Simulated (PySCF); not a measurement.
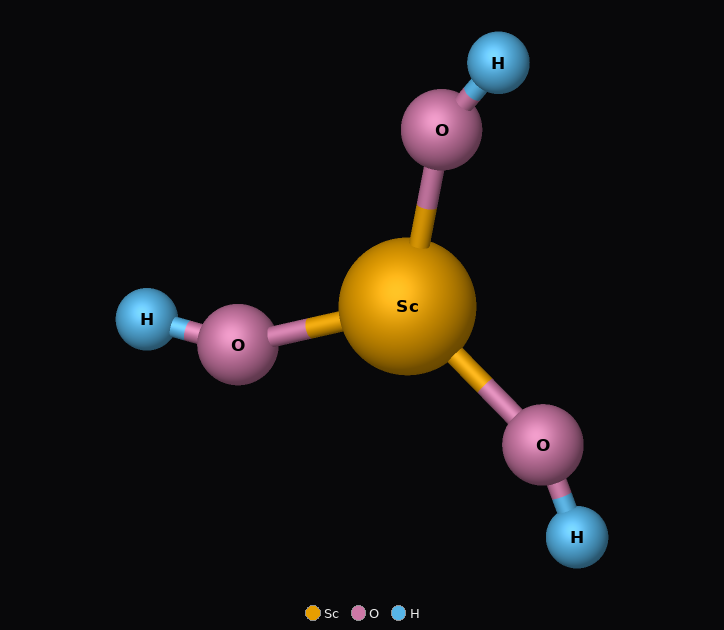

Ball-and-stick drawing of a structure. Every bond is drawn as one stick, whatever its order.

Charge 0, singlet.

Question: Which formula does it have?

Answer: H₃O₃Sc, 7 atoms: 3 hydrogen, 3 oxygen and 1 scandium.

Question: How many atoms are distinct by symmetry?

Answer: 3: 1 Sc, 3 O, 3 H.

Question: Count the bonded pairs by element.

Answer: 3 O–Sc, 3 O–H. Sticks follow a distance rule.

Question: Which point group does it belong to?

Answer: C3h.

The parts below concern this one geometry. Atoms keep their numbers from picture to picture. Computed geometry: PBE0/def2-SVP optimisation.

**Shape**

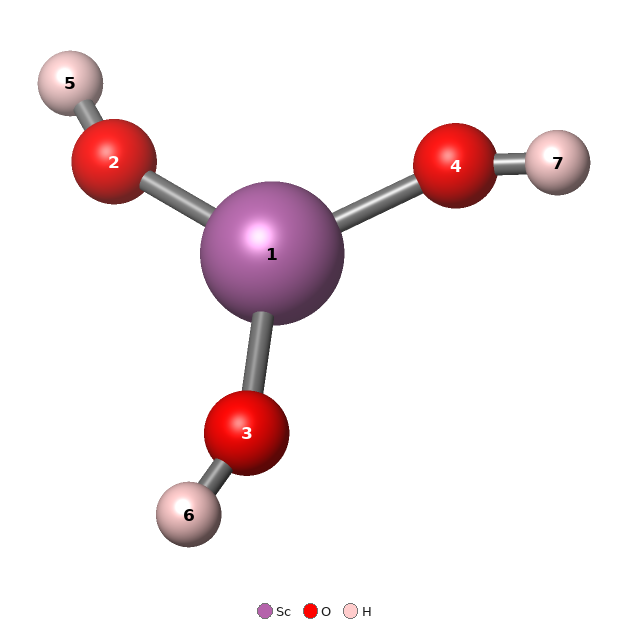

Numbered structure.

Question: Describe the coordination of atom 1.

Answer: Sc1 has 3 neighbours (O2 at 1.87, O3 at 1.87, O4 at 1.87 Å); the arrangement is trigonal planar.

Question: Describe the coordination of atom 2.

Answer: O2 has 2 neighbours (Sc1 at 1.87, H5 at 0.96 Å); the arrangement is bent.

**Charges**

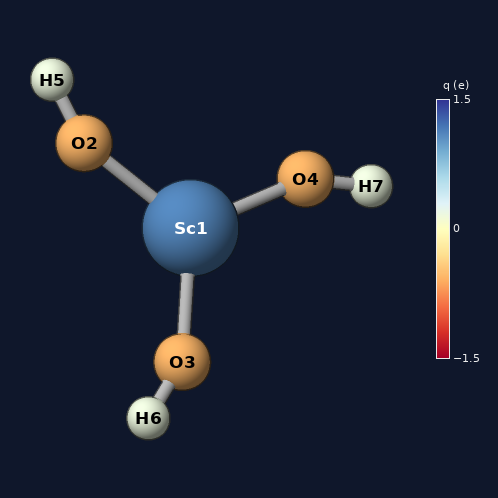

Atoms are coloured by their Mulliken charges. Properties computed with RKS-based PBE0, Sc def2-SVP, O def2-SVP, H def2-SVP; non-relativistic; density fitting (PySCF 2.14.0).

List the Mulliken charges.

```json
{"atom": "Sc1", "value (e)": "1.10"}
{"atom": "O2", "value (e)": "−0.54"}
{"atom": "O3", "value (e)": "−0.54"}
{"atom": "O4", "value (e)": "−0.54"}
{"atom": "H5", "value (e)": "0.18"}
{"atom": "H6", "value (e)": "0.18"}
{"atom": "H7", "value (e)": "0.18"}
```

**Electronic properties**

Level of theory: RKS-based PBE0, Sc def2-SVP, O def2-SVP, H def2-SVP; non-relativistic; density fitting (PySCF 2.14.0).

Computed properties:

- HOMO energy (Kohn–Sham orbital): −7.79 eV
- LUMO energy (Kohn–Sham orbital): −0.99 eV
- HOMO–LUMO gap: 6.81 eV
- mean static polarisability: 33.3 bohr³
- ideal-gas entropy at 298 K (rigid rotor, harmonic): 336.9 J/(mol K)
- harmonic zero-point energy: 99.5 kJ/mol

**Thermal motion**

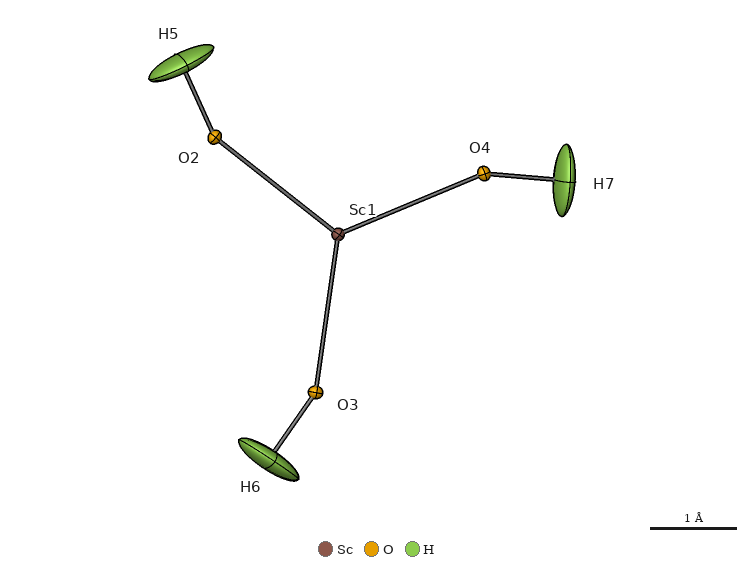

Displacement ellipsoids at the 50 % level, from the internal vibrations of the free molecule (harmonic, no overall translation or rotation; no half-axis is drawn under 0.075 Å). Vibrations computed with RKS-based PBE0, Sc def2-SVP, O def2-SVP, H def2-SVP; non-relativistic; density fitting (PySCF 2.14.0). Temperature: 100 K.

Question: Which atom moves most?

Answer: H5, H6, H7, with U_eq = 0.0472 Å².

Question: Does H5 move more along its bond or across it?

Answer: Across it: the root-mean-square amplitude is 0.077 Å along the bond and up to 0.273 Å across, since bending and torsion are softer than stretching.

List U_eq and the three principal root-mean-square amplitudes for each kind of atom.

```csv
atom,U_eq (Å²),rms amplitudes (Å)
Sc1,0.0017,"0.024, 0.024, 0.062"
"O2, O3, O4",0.0025,"0.040, 0.052, 0.057"
"H5, H6, H7",0.0472,"0.076, 0.248, 0.273"
```

Mulliken values depend strongly on the basis set and can even reverse the polarity of a bond. The search tried a few shapes and spins; others may lie lower.

Cost: the PySCF run behind this (7 atoms in its input) took 30 s on 4 threads (processor not recorded).
